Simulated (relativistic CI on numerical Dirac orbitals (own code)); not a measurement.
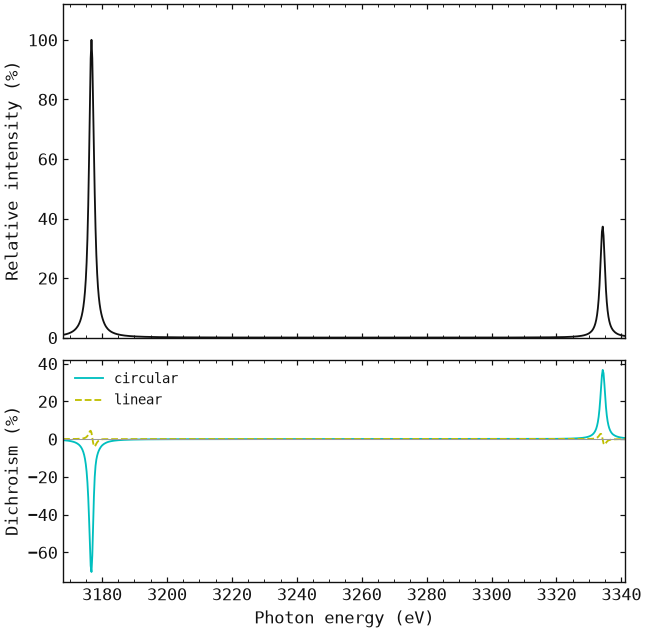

L₂,₃ X-ray absorption of Pd²⁺, [Kr] 4d⁸, in a field of D3d symmetry with 10Dq = 27,000, Dσ = −510, Dτ = −290 cm⁻¹. Multiplet model: relativistic Dirac–Coulomb–Breit theory, one configuration a step, Slater integrals scaled by 0.8, 10 K, Voigt broadening (Lorentzian 1.6 eV, Gaussian 0.5 eV full widths), computed with a radial Dirac CI code. Dichroism is for the ground state at zero temperature, magnetised by an exchange field of 10 meV on Sz (linear: z less the mean of x and y).

**What does the spectrum show?**

The main maxima lie at 3176.8 eV (100) and 3334.2 eV (37), heights in % of the largest; the centroid is at 3218.9 eV. The lower edge holds 0.73 of the intensity (branching ratio, edges parted at 3257 eV), and the core spin-orbit splitting of the orbitals is 162 eV. The ground state has S = 1.00. The circular dichroism (Δm = −1 less Δm = +1) is largest at 3176.8 eV, −70 % of the isotropic maximum; its integrals over the lower and upper edge are −0.149 and 0.087 of the sum over the three polarisations. The magnetised ground state has ⟨Lz⟩ = −0.21 and ⟨Sz⟩ = −1.00.

Known limits: free-ion energies, so absolute edge positions are off by a few eV from solids.
